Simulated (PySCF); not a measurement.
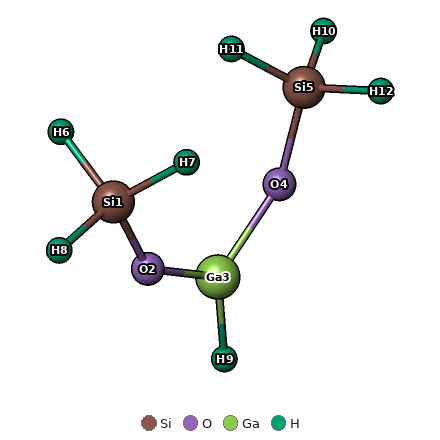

GaSi₂H₇O₂, SMILES [SiH3][O][GaH][O][SiH3], singlet. Vertical core-electron binding energies by ΔSCF (B3LYP, pcX-2 on the ionised atom, pcseg-1 elsewhere, spin-free X2C; PySCF, at a PBE0-D3(BJ)/def2-SVP geometry (no frequency check)), gas phase, against the vacuum level. One atom of each kind was ionised; within a panel, areas follow the number of like atoms and 2j + 1 (2p levels are split by first-order spin-orbit coupling, an approximation), Gaussians of 0.8 eV full width. Only the regions named are shown. Lines closer than the width merge in the curve.

### Predict the Si 2p photoelectron lines.

| level | atoms | binding energy (eV) |
| --- | --- | --- |
| Si 2p1/2 | Si1, Si5 | 107.9 |
| Si 2p3/2 | Si1, Si5 | 107.3 |

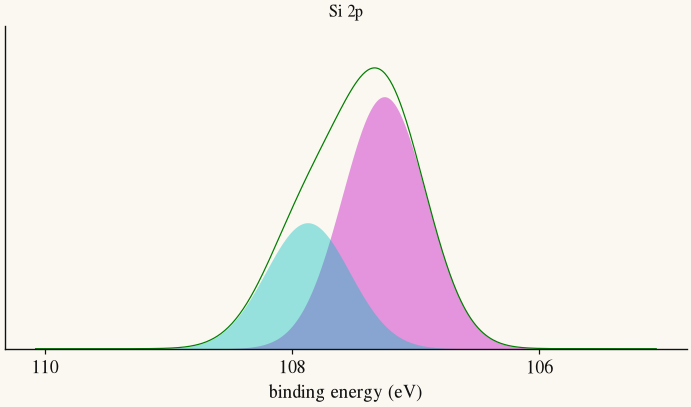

Caveats: one conformer of a flexible molecule.

Cost: the PySCF run behind this (12 atoms in its input) needed 28 s of wall time on one thread of Arm Neoverse V2, with a peak memory of 0.65 GiB. The host was shared with other jobs.
